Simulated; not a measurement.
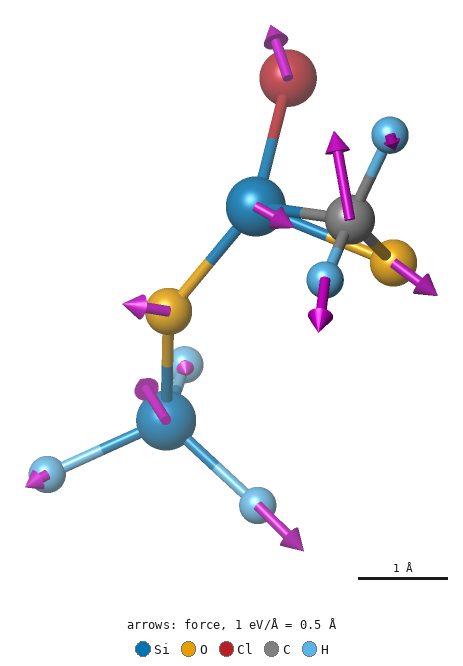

Starting geometry of CH$_{5}$ClO$_{2}$Si$_{2}$ (coarse preliminary run) with the computed forces as purple arrows. The picture is a ball-and-stick view, seen from a free direction.

The start comes from a force field.

Method: RKS PBE-D4/def2-SVP. (force threshold 0.03 eV/Å; at most 200 steps)

**Is this structure relaxed? If not, where do the atoms go?**

It isn't relaxed: the largest force vector, on the C atom, is 2.05 eV/Å. The final displacements follow the starting forces only in part (cosine between the two patterns 0.31). The largest move after the best rigid fit is that of a Si atom, 0.31 Å. Largest moves by element: Si 0.31 Å, O 0.30 Å, H 0.23 Å, Cl 0.21 Å, C 0.15 Å. Near-neighbour distances that change, for instance: C–O 1.425 → 1.524 Å, H–Si 1.426 → 1.502 Å, Cl–Si 2.002 → 2.056 Å, C–H 1.069 → 1.108 Å. Among the angles between lasting bonds that change: Cl–Si–O 101.6° → 116.8°, O–Si–O 109.1° → 119.2°, O–C–H 120.6° → 112.8°. The energy falls by 12.8 kcal/mol in 5 accepted moves (6 points after the start). The largest force component goes from 1.6 to 0.026 eV/Å. The line search rejected the trial step at point 5 of the run, counted from 0. The run took 11 s on 4 threads of Arm Neoverse V2 (shared host).
